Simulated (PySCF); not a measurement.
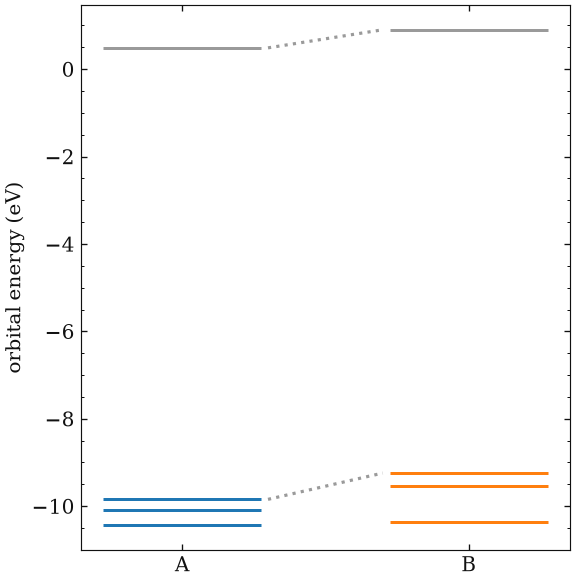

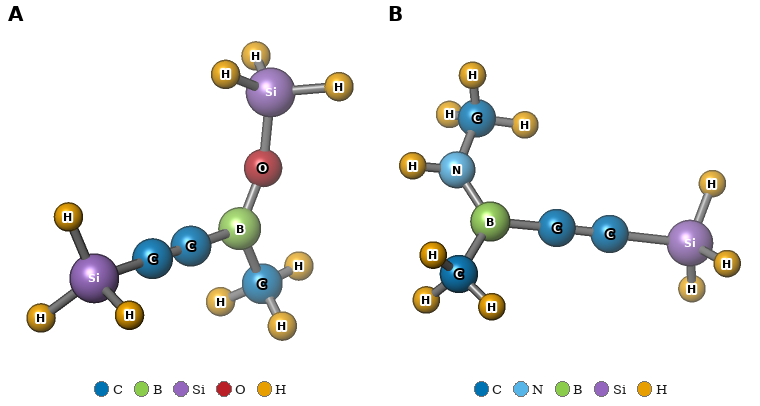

Related molecules: A is C₃H₉BOSi₂, SMILES CB(C#C[SiH3])O[SiH3]; B is C₄H₁₀BNSi, SMILES CNB(C)C#C[SiH3]. Frontier orbital energies, ωB97X-D/def2-SVPD in PySCF 2.14.0, at a GFN2-xTB geometry (no frequency check); drawn are at most three filled levels and, in grey, the LUMO with any level within 0.03 eV of it; dotted lines join the HOMOs and the LUMOs.

Question: What does the change do to the frontier levels?

Answer: From A to B the HOMO rises by 0.60 eV and the LUMO rises by 0.41 eV, so the separation goes from 10.33 to 10.14 eV.

Caveats, for all or some of the runs: empty levels above zero depend strongly on the basis; one conformer of a flexible molecule; the tight-binding geometry is rougher than a DFT one and adds to the error.

Of two timed runs behind this (TDDFT wB97X-D/def2-SVPD; inputs of 16 to 17 atoms), the shorter took 2 min of wall time and the longer 2.2 min, on one thread of Intel Xeon at 2.5 GHz. The hosts were shared with other jobs, which can slow a run.
